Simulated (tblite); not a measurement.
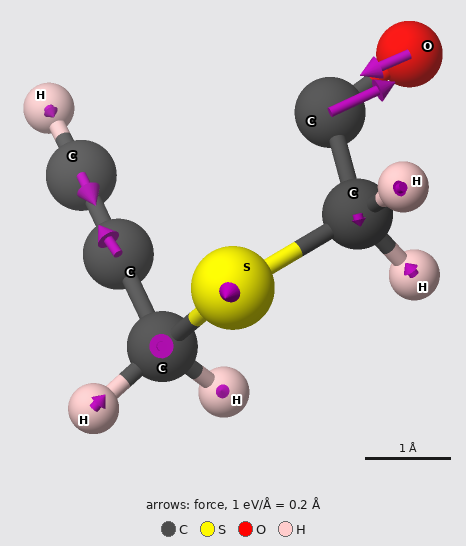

Starting geometry of C$_{5}$H$_{5}$OS (multiplicity 2) with the computed forces as purple arrows. Style: ball-and-stick. Shown at a tilt.

Level of theory: GFN2-xTB geometry optimisation, gas phase in tblite 0.8.0. 

Question: What follows when this structure is relaxed?

Answer: It isn't relaxed: the largest force vector, on a C atom, is 4.40 eV/Å. The final displacements have little in common with the starting forces (cosine between the two patterns 0.18). The atom that moves furthest after the best rigid fit is the O atom (0.76 Å). Largest moves by element: O 0.76 Å, H 0.51 Å, C 0.37 Å, S 0.20 Å. Some distances before and after: C–O 1.235 → 1.191 Å, C–H 1.129 → 1.097 Å, C–C 1.470 → 1.437 Å, C–S 1.805 → 1.838 Å. Among the angles between lasting bonds that change: C–C–O 118.3° → 130.2°, C–S–C 108.7° → 98.0°, S–C–H 113.1° → 105.6°. Among other motions, groups turn about C–C by about 25°. The energy falls by 51.8 kJ/mol in 85 geometry steps.

Run time: the GFN2-xTB geometry optimisation behind this (12 atoms in its input) needed 0.37 s on one thread of Arm Neoverse V2, with a peak memory of 0.18 GiB. The host was shared with other jobs.
